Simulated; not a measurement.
# Simulated STM of V(100)-(2x1)-Bi surface alloy, part 2 of 3

Wanted: filled- and empty-state images of V(100)-(2x1)-Bi surface alloy.

Plane-wave DFT, PBEsol, built-in PAW (the session's first sound run).

So far, work function, upper face (eV): step 2 (relaxing the slab) 3.69.

### 3. Images and spectra

This step: plane-wave DFT, PBEsol, built-in PAW; Tersoff-Hamann images.

In the Tersoff-Hamann model the current follows the density of the states between the Fermi level and the bias, at the tip's place. That density is a faint tail, so the mesh is dense, empty bands are added and converged tightly, and narrow windows give the spectrum.

input.yaml

```yaml
crystal:
  lattice:
    - [6.04, 0.0, 0.0]
    - [0.0, 3.02, 0.0]
    - [0.0, 0.0, 23.34]
  atoms:
    - { symbol: V, position: [0.0, 0.0, 0.3641816624] }
    - { symbol: V, position: [0.5, 0.0, 0.3641816624] }
    - { symbol: V, position: [0.25, 0.5, 0.4288774636] }
    - { symbol: V, position: [0.75, 0.5, 0.4288774636] }
    - { symbol: V, position: [0.0, 0.0, 0.4861365956] }
    - { symbol: V, position: [0.5, 0.0, 0.4903000413] }
    - { symbol: V, position: [0.2366854773, 0.5, 0.5519677175] }
    - { symbol: V, position: [0.7633145227, 0.5, 0.5519677175] }
    - { symbol: V, position: [0.0, 0.0, 0.604042701] }
    - { symbol: Bi, position: [0.5, 0.0, 0.6334761409] }
kpoints:
  mp_grid: { grid: [10, 20, 1] }
hamiltonian:
  xc: pbesol
scf:
  occupations: { method: fermi_dirac, width: 0.05 }
  convergence: { dr2_threshold: 1.0e-09 }
  n_extra_bands: 22
efield:
  axis: 3
  dipole_correction: true
  ramp_position: 0.97
  ramp_width: 0.06
output:
  band_densities:
    - { e_range: [-0.1, 0] }
    - { e_range: [-0.5, 0] }
    - { e_range: [-1.0, 0] }
    - { e_range: [0, 0.1] }
    - { e_range: [0, 0.5] }
    - { e_range: [0, 1.0] }
    - { e_range: [-2.0, -1.8] }
    - { e_range: [-1.8, -1.6] }
    - { e_range: [-1.6, -1.4] }
    - { e_range: [-1.4, -1.2] }
    - { e_range: [-1.2, -1.0] }
    - { e_range: [-1.0, -0.8] }
    - { e_range: [-0.8, -0.6] }
    - { e_range: [-0.6, -0.4] }
    - { e_range: [-0.4, -0.2] }
    - { e_range: [-0.2, 0.0] }
    - { e_range: [0.0, 0.2] }
    - { e_range: [0.2, 0.4] }
    - { e_range: [0.4, 0.6] }
    - { e_range: [0.6, 0.8] }
    - { e_range: [0.8, 1.0] }
    - { e_range: [1.0, 1.2] }
    - { e_range: [1.2, 1.4] }
    - { e_range: [1.4, 1.6] }
    - { e_range: [1.6, 1.8] }
    - { e_range: [1.8, 2.0] }
  band_residual_tolerance: 0.0001
  dos: { projected: true, e_range: [-5, 4] }
  write_potential: true
  write_density: true
  volumetric_format: npy
```

On the command line:

```bash
$ dft run input.yaml --threads 4 --pin off --max-ram 6144MiB --backend cpu --events-out ev --progress --plain --runs-dir out
```

Numbers of over 12 decimals in the logs are rounded to 6 here.

Output:

```text
[...]
Crystal: 10 atoms, lattice volume = 425.740 Å³
Basis set: ecut = 420 eV, 8285 PW (Γ)
Bands: 88, of which v1, the nominal top of the filled ones, is band 66 counted from 1 (65 counted from 0)
Symmetry: 4 space group operations
[...]
k-points: 66 of 200
[...]
SCF iter   1: F=—  HF=-38204.898386 eV  |F-HF|=—  |Δ(HF+E_count)|=         —  Δρ=1.23e-2  dr2=4.92e0  ethr=1.77e-3  p=0.042 e·Å  D=1.80e-2 V/Å  ΔV_dip=-0.42 eV  dr2_dipole=1.83e0  V_vac-E_F(+/−)=3.50/3.92 eV  ⟨swp⟩=8.9  Hψ=25491  notcnv=0  defer=79
[...]
SCF iter  13: F=-38204.781580 eV  HF=-38204.781580 eV  |F-HF|=6.55e-11  |Δ(HF+E_count)|=   2.23e-9  Δρ=2.76e-7  dr2=4.82e-10  ethr=1.00e-12  p=0.025 e·Å  D=1.06e-2 V/Å  ΔV_dip=-0.25 eV  dr2_dipole=5.87e-11  V_vac-E_F(+/−)=3.68/3.93 eV  ⟨swp⟩=16.0  Hψ=21599  notcnv=0
SCF 1 converged in 13 iterations: F = -38204.781580 eV  dr2 = 4.82e-10
[...]
NSCF: frozen V_eff on 43 k-points
efield: sawtooth ramp at fractional position 0.9700 (kept from the solve that this one continues, or follows in the run), width 0.0600; the density the first Hamiltonian is built on has a dipole p = 0.025 e·Å; the dipole correction subtracts the counter field D = 1.06e-2 V/Å, which shifts the + side's vacuum level by -0.25 eV against the − side's; the planar-averaged density in the ramp window peaks in size at 2.3e-6 e/Å³
WARN: The output density's exchange-correlation potential varies sharply where the density is thin. Do not read a vacuum level from v_tot or v_xc, or from such a field of the output density. On a cell that repeats whose density bears no net charge and no dipole along the vacuum's axis use v_es (v_loc + v_h of the components); under efield.dipole_correction with no amplitude use v_es + v_field, which holds any externa [...]
SCF converged after 13 iterations
Free energy (F): -38204.781580 eV
[...]
Internal energy: -38204.690165 eV  (E = F + TS)
E sigma→0 (E₀):  -38204.735873 eV
Entropy (-TS):   -0.091415 eV (-9.141 meV/atom)
Fermi energy:    3.252225 eV
Dipole field:    D = 0.010598 V/Å  (p = 0.024936 e·Å, saw-weighted, corrected)
Work function:   Φ+ = 3.6783 eV   Φ− = 3.9257 eV
[...]
--- Band table (eV; the first three rows and the last of 66) ---
  k-point 0: bands = [... 62 lower, 3.2568, 3.3161, 3.4835, 3.4936, 3.5040, 3.5530, 3.6135, 3.7237, ... 18 higher]
  k-point 1: bands = [... 62 lower, 3.2293, 3.3465, 3.3976, 3.4820, 3.5125, 3.5555, 3.6265, 3.7163, ... 18 higher]
  k-point 2: bands = [... 62 lower, 3.1564, 3.1683, 3.3480, 3.4639, 3.5310, 3.6358, 3.6645, 3.6855, ... 18 higher]
  k-point 65: bands = [... 62 lower, 2.4583, 2.6039, 2.7797, 2.8483, 3.0392, 3.5080, 3.5431, 3.5723, ... 18 higher]
--- Band densities, each state counted as filled ---
  window                                       electrons  max residual (eV)  cut levels
  e_range: [-0.1, 0]                            0.980000             5.4e-6           0
  e_range: [-0.5, 0]                            6.450000             5.4e-6           0
  e_range: [-1, 0]                             14.520000             5.4e-6           0
  e_range: [0, 0.1]                             1.000000             2.2e-5           0
  e_range: [0, 0.5]                             7.930000             4.7e-5           0
  e_range: [0, 1]                              13.070000             4.8e-5           0
  e_range: [-2, -1.8]                           2.330000             1.9e-6           0
  e_range: [-1.8, -1.6]                         1.800000             2.1e-6           0
  e_range: [-1.6, -1.4]                         3.220000             1.7e-6           0
  e_range: [-1.4, -1.2]                         3.680000             2.1e-6           0
  e_range: [-1.2, -1]                           3.650000             1.8e-6           0
  e_range: [-1, -0.8]                           3.250000             2.3e-6           0
  e_range: [-0.8, -0.6]                         3.150000             2.5e-6           0
  e_range: [-0.6, -0.4]                         3.270000             3.0e-6           0
  e_range: [-0.4, -0.2]                         2.860000             3.1e-6           0
  e_range: [-0.2, 0]                            1.990000             5.4e-6           0
  e_range: [0, 0.2]                             2.590000             4.2e-5           0
  e_range: [0.2, 0.4]                           3.390000             4.7e-5           0
  e_range: [0.4, 0.6]                           2.900000             4.8e-5           0
  e_range: [0.6, 0.8]                           2.100000             3.4e-5           0
  e_range: [0.8, 1]                             2.090000             3.5e-5           0
  e_range: [1, 1.2]                             2.870000             3.3e-5           0
  e_range: [1.2, 1.4]                           2.430000             3.4e-5           0
  e_range: [1.4, 1.6]                           3.430000             3.5e-5           0
  e_range: [1.6, 1.8]                           3.280000             3.2e-5           0
  e_range: [1.8, 2]                             3.520000             3.3e-5           0
```

Wall time 1.8 min (4 threads of Intel Xeon Platinum 8375C at 2.90GHz (Ice Lake), shared host); peak memory 2.9 GiB.

In the SCF lines HF is the Harris–Foulkes energy and dr2 the Hartree energy of the density residual, in eV; the loop may stop once dr2 is under the threshold and the program's other checks hold. Hψ counts applications of the Hamiltonian.

Numbers from this step:

```yaml
energy_at_zero_smearing: -38204.7359 eV
work_function_upper_face: 3.678 eV
work_function_lower_face: 3.926 eV
dipole_along_the_normal: 0.02494 e·Å
decay_constant_at_minus_0p1_v: 1.140 Å⁻¹
decay_constant_at_minus_0p5_v: 1.160 Å⁻¹
decay_constant_at_minus_1_v: 1.149 Å⁻¹
decay_constant_at_plus_0p1_v: 1.123 Å⁻¹
decay_constant_at_plus_0p5_v: 1.051 Å⁻¹
decay_constant_at_plus_1_v: 0.9609 Å⁻¹
step_between_the_vacuum_levels: -0.2474 eV
```

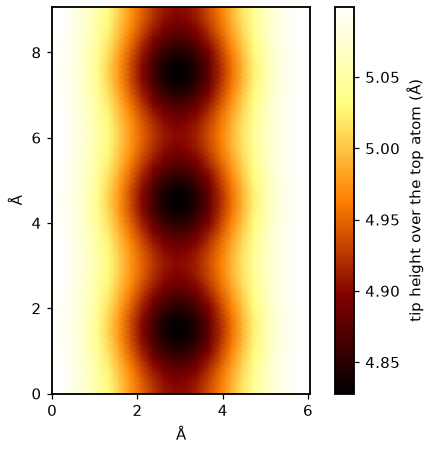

Tip height over the top atom over a1 and a2. Constant current at the density 1.656e-07 e/Å^3, sample bias +0.1 V. The cell is repeated, with its origin at the lower left corner.

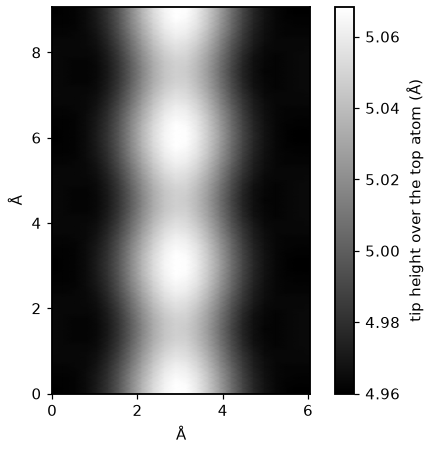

Tip height over the top atom over a1 and a2. Constant current at the density 1.690e-06 e/Å^3, sample bias +0.5 V. The cell is repeated, with its origin at the lower left corner.

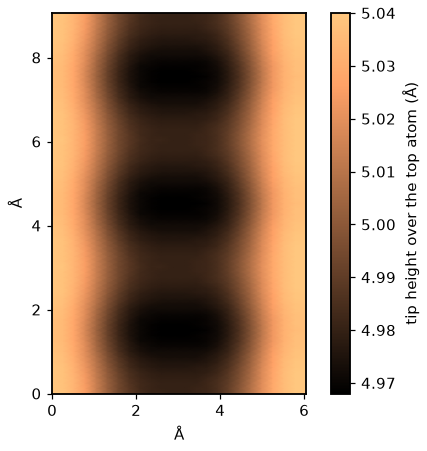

Tip height over the top atom over a1 and a2. Constant current at the density 9.154e-06 e/Å^3, sample bias +1 V. The cell is repeated, with its origin at the lower left corner.

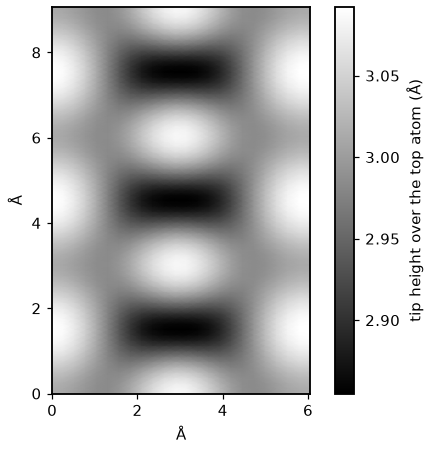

Tip height over the top atom over a1 and a2. Constant current at the density 1.047e-05 e/Å^3, sample bias -0.1 V. The cell is repeated, with its origin at the lower left corner.

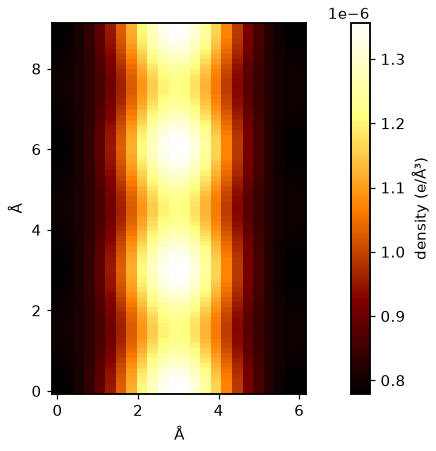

Density over a1 and a2. Constant height 5 Å over the top atom, sample bias -1 V. The cell is repeated, with its origin at the lower left corner.

The local density of states 4 A over the top atom by energy, zero at the Fermi level; values in e/(Å³ eV):

```
energy (eV)  mean over the cell  over Bi (atom 10)  over V (atom 9)
      -1.90              1.5e-5             3.3e-5           7.4e-6
      -1.70              6.3e-6             1.7e-5           1.2e-6
      -1.50              2.5e-5             5.5e-5           6.9e-6
      -1.30              2.7e-5             5.8e-5           8.8e-6
      -1.10              1.7e-5             3.3e-5           7.4e-6
      -0.90              4.2e-6             8.8e-6           2.0e-6
      -0.70              1.0e-5             1.4e-5           8.5e-6
      -0.50              1.4e-5             1.8e-5           1.2e-5
      -0.30              9.5e-6             1.9e-5           6.1e-6
      -0.10              1.3e-5             1.9e-5           9.6e-6
      -0.05              1.1e-5             1.2e-5           1.1e-5
       0.05              1.6e-5             1.4e-5           2.0e-5
       0.10              2.3e-5             2.2e-5           2.6e-5
       0.30              2.3e-5             3.0e-5           1.9e-5
       0.50              4.7e-5             7.0e-5           3.7e-5
       0.70              9.2e-5             1.1e-4           8.2e-5
       0.90              1.4e-4             9.3e-5           1.9e-4
       1.10              3.6e-4             2.4e-4           5.0e-4
       1.30              1.1e-4             1.3e-4           1.0e-4
       1.50              1.5e-4             1.6e-4           1.5e-4
       1.70              1.8e-4             2.3e-4           1.4e-4
       1.90              2.3e-4             2.7e-4           2.1e-4
```

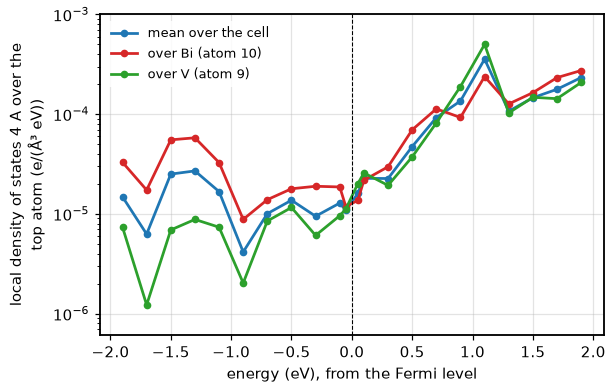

Local density of states 4 A over the top atom against energy.

States from -0.1 to 0 eV. Planar mean of the window's density against height over the top atom:

```
height over the top atom (Å)  planar mean of the window's density (e/Å³)
                        1.50                                      2.7e-4
                        1.75                                      1.6e-4
                        2.00                                      9.6e-5
                        2.25                                      5.6e-5
                        2.50                                      3.2e-5
                        2.75                                      1.8e-5
                        3.00                                      1.0e-5
                        3.25                                      6.0e-6
                        3.50                                      3.4e-6
                        3.75                                      1.9e-6
                        4.00                                      1.1e-6
                        4.25                                      6.1e-7
                        4.50                                      3.5e-7
                        4.75                                      1.9e-7
                        5.00                                      1.1e-7
                        5.25                                      6.2e-8
                        5.50                                      3.5e-8
                        5.75                                      2.0e-8
                        6.00                                      1.1e-8
                        6.25                                      6.5e-9
                        6.50                                      3.8e-9
                        6.75                                      2.4e-9
                        7.00                                      1.6e-9
```

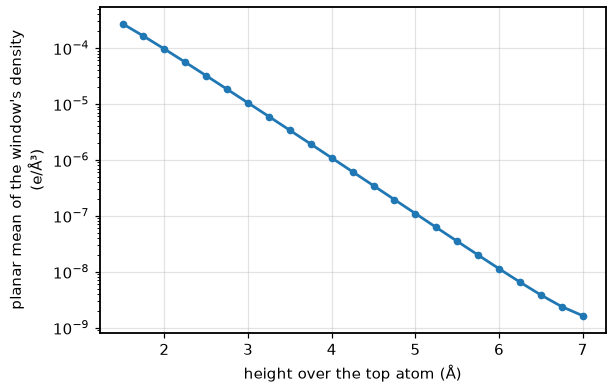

Planar mean of the window's density against height over the top atom.

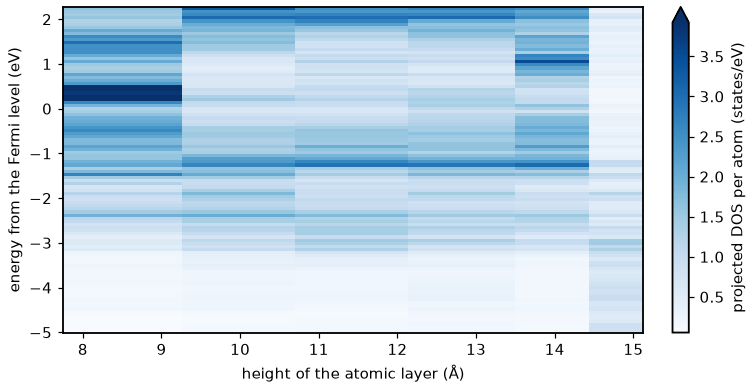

Projected DOS per atom over height of the atomic layer and energy from the Fermi level. Layers: V2 V2 V2 V2 V Bi from below.

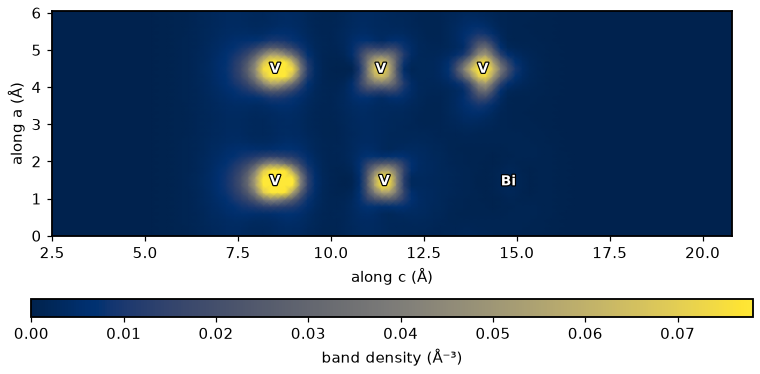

Band density in the ca plane at fractional y = 0.000, with atoms of V and Bi within 0.2 Å of it. The map starts off the cell's origin, so that atoms lie inside it. The far vacuum is left out of the map.

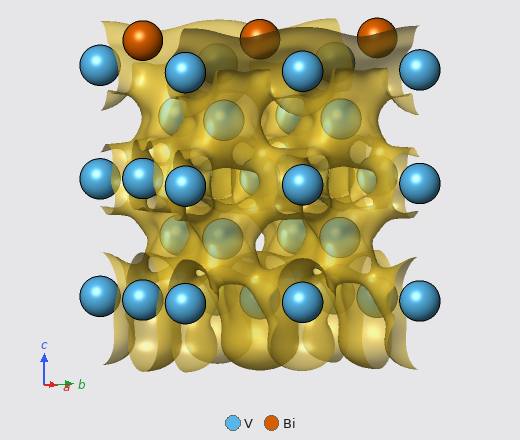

Surface of band density = 0.0042 Å⁻³, which holds about 70 % of the integral of its size. 1×2×1 cells are drawn.

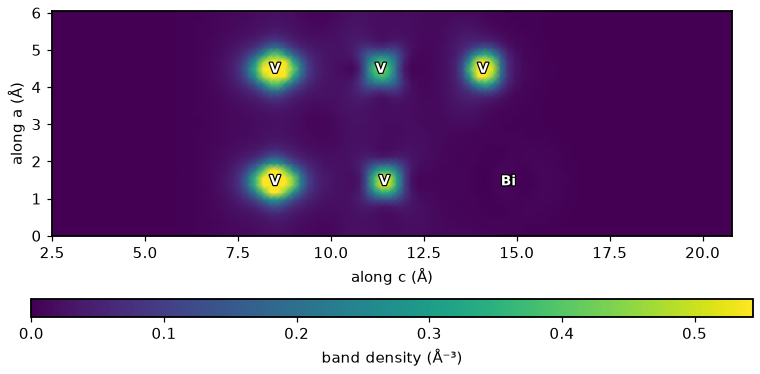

Band density in the ca plane at fractional y = 0.000, with atoms of V and Bi within 0.2 Å of it. The map starts off the cell's origin, so that atoms lie inside it. The far vacuum is left out of the map.

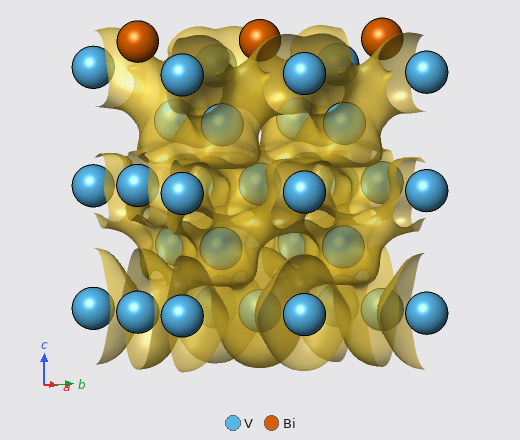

Surface of band density = 0.03 Å⁻³, which holds about 70 % of the integral of its size. 1×2×1 cells are drawn.

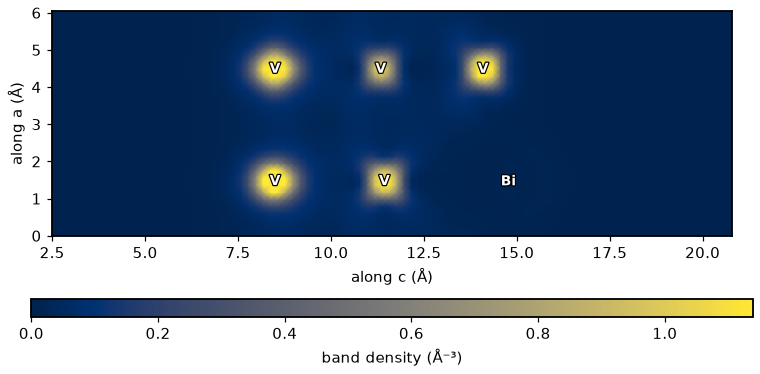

Band density in the ca plane at fractional y = 0.000, with atoms of V and Bi within 0.2 Å of it. The map starts off the cell's origin, so that atoms lie inside it. The far vacuum is left out of the map.

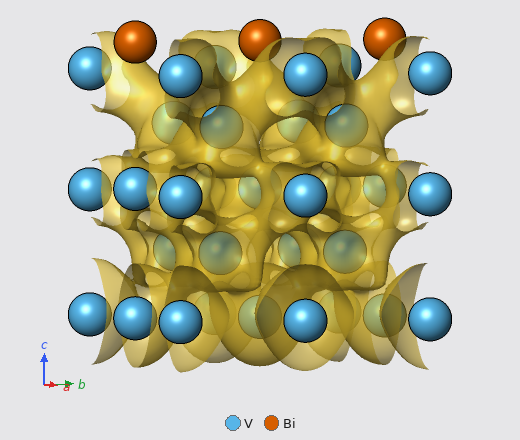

Surface of band density = 0.07 Å⁻³, which holds about 70 % of the integral of its size. 1×2×1 cells are drawn.

By hand: a state at energy E under a flat barrier decays with κ = 0.512 √(barrier in eV) Å⁻¹. For the window at +0.1 V the mean barrier is 3.68 − (+0.05) = 3.63 eV, so κ = 0.98 Å⁻¹ for states at the zone centre; the fit gives 1.12 Å⁻¹. It is larger, as for states with momentum along the surface, which decay faster.

Over the biases and setpoints the corrugation runs from 0.040 to 0.44 Å.

[end of part 2 of 3]

[Logs are printed without paths, hosts, clocks, repeated set-up lines and the standing remarks that a program may print on its own settings, such as how far it seeks lower states.]

[Hosts, paths, dates, database ids (printed as entryN), source tags and the programs' standing remarks are cut or masked in the printed files.]
